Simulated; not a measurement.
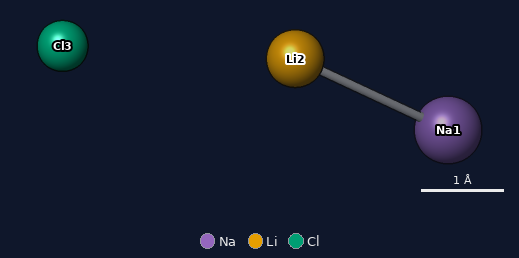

**Figure 1.** The structure as given in the input (ball-and-stick view, seen at a tilt; atoms are numbered from 1 in the order of the input). Sticks mark near contacts. Bond lengths as drawn: Li–Na 2.35 Å.

## What a change does: single-point calculation on LiNaCl

System: LiNaCl, multiplicity 2.
Method of run A: UHF/def2-TZVPD.

Text and figures count atoms from 1; the logs count them from 0 in places.

The input, run A:
```yaml
crystal:
  periodic: [false, false, false]
  atoms:
    - { symbol: Na, position_ang: [-2.352, 0.0, 0.0] }
    - { symbol: Li, position_ang: [0.0, 0.0, 0.0] }
    - { symbol: Cl, position_ang: [3.308658, 1.204253, 0.0] }
magnetization:
  spin_polarized: true
  initial_magnetization: 1
basis:
  gaussian: { orbitals: def2-TZVPD }
hamiltonian:
  xc: hf
output:
  forces: true
```

Command:
```bash
dft run input.yaml --threads 1 --pin off --max-ram 2560MiB --backend cpu --events-out ev --progress --plain --runs-dir out
```

Hardware: 1 thread of Arm Neoverse V1, 24 GiB of memory available, shared host.

Output (run A):
```
Engine: dft, aarch64-unknown-linux-gnu
Functional definition: HF
  exchange = exact_x
  correlation = 0
768 factors; integrals over basis functions are off by at most 5.3e-4 eV
mean field evaluation 1: about -17108.8835 eV, gradient 1.3e1 eV
mean field evaluation 2: about -17108.8847 eV, gradient 1.3e1 eV
mean field evaluation 4: about -17110.6558 eV, gradient 1.5e0 eV
mean field evaluation 8: about -17110.7332 eV, gradient 2.7e-3 eV
mean field evaluation 16: about -17109.1403 eV, gradient 1.7e-1 eV
mean field evaluation 32: about -17110.7138 eV, gradient 6.1e-1 eV
mean field -17110.73320576 eV, -628.8078472403 hartree, gradient 1.5e-5 eV, S^2 0.750183; 3 other end points of the search recorded, 0 dependent functions left out
the calculation of the forces begins
reference -17110.73320576 eV, -628.8078472403 hartree; 16, 15 occupied and 82, 83 virtual orbitals, 768 factors
Total energy: -17110.73320576 eV, -628.8078472403 hartree
Atom 0 at    -2.352000     0.000000     0.000000 Å, force    -1.770798     0.019495    -0.000000 eV/Å
Atom 1 at     0.000000     0.000000     0.000000 Å, force     2.839072     0.355467     0.000000 eV/Å
Atom 2 at     3.308658     1.204253     0.000000 Å, force    -1.068273    -0.374962     0.000000 eV/Å
Dipole moment:    -3.910993    -0.952678     0.000000 e Å
```

The input of run B differs as follows (lines with − go, lines with + come):
```diff
-    - { symbol: Na, position_ang: [-2.352, 0.0, 0.0] }
+    - { symbol: Na, position_ang: [-2.406, 0.0, 0.0] }
-    - { symbol: Cl, position_ang: [3.308658, 1.204253, 0.0] }
+    - { symbol: Cl, position_ang: [2.749541, 1.000751, 0.0] }
```

Predict how the results change.

With the same method and basis, run B lies 20.1 kcal/mol lower. The largest force goes from 2.861 to 2.983 eV/Å.

Output (run B):
```
Engine: dft, aarch64-unknown-linux-gnu
Functional definition: HF
  exchange = exact_x
  correlation = 0
768 factors; integrals over basis functions are off by at most 4.9e-4 eV
mean field evaluation 1: about -17109.9282 eV, gradient 1.3e1 eV
mean field evaluation 2: about -17109.9296 eV, gradient 1.3e1 eV
mean field evaluation 4: about -17111.5416 eV, gradient 1.4e0 eV
mean field evaluation 8: about -17111.6060 eV, gradient 1.8e-3 eV
mean field -17111.60595577 eV, -628.8399202116 hartree, gradient 8.0e-5 eV, S^2 0.750194; 0 other end points of the search recorded, 0 dependent functions left out
the calculation of the forces begins
reference -17111.60595577 eV, -628.8399202116 hartree; 16, 15 occupied and 82, 83 virtual orbitals, 768 factors
Total energy: -17111.60595577 eV, -628.8399202116 hartree
Atom 0 at    -2.406000     0.000000     0.000000 Å, force    -1.534444     0.019239    -0.000000 eV/Å
Atom 1 at     0.000000     0.000000     0.000000 Å, force     2.944438     0.477122     0.000000 eV/Å
Atom 2 at     2.749541     1.000751     0.000000 Å, force    -1.409993    -0.496361     0.000000 eV/Å
Dipole moment:    -3.211092    -0.705429     0.000000 e Å
```

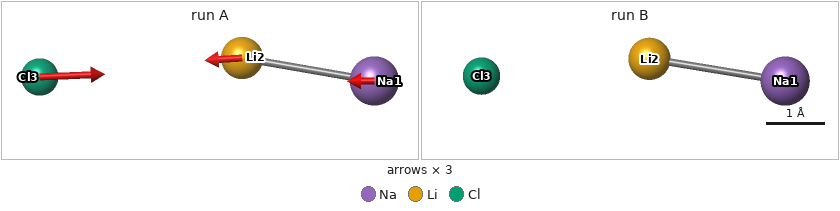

**Figure 2.** The two input geometries at one scale (ball-and-stick view, seen at a tilt). The red arrows on the first give the shifts of the atoms after the best rigid fit, magnified 3 times. The largest move after the best rigid fit is that of Cl3, 0.38 Å. Largest moves by element: Cl 0.38 Å, Li 0.22 Å, Na 0.16 Å. Among the contacts that change: Na1–Li2 2.352 → 2.406 Å.

The two runs side by side:

```csv
quantity,run A,run B
outcome,converged,converged
total energy (hartree),−628.807847,−628.839920
⟨S²⟩,0.750,0.750
largest force (eV/Å),2.861,2.983
basis functions,98,98
wall time (shared host),4.4 s,1.7 s
```
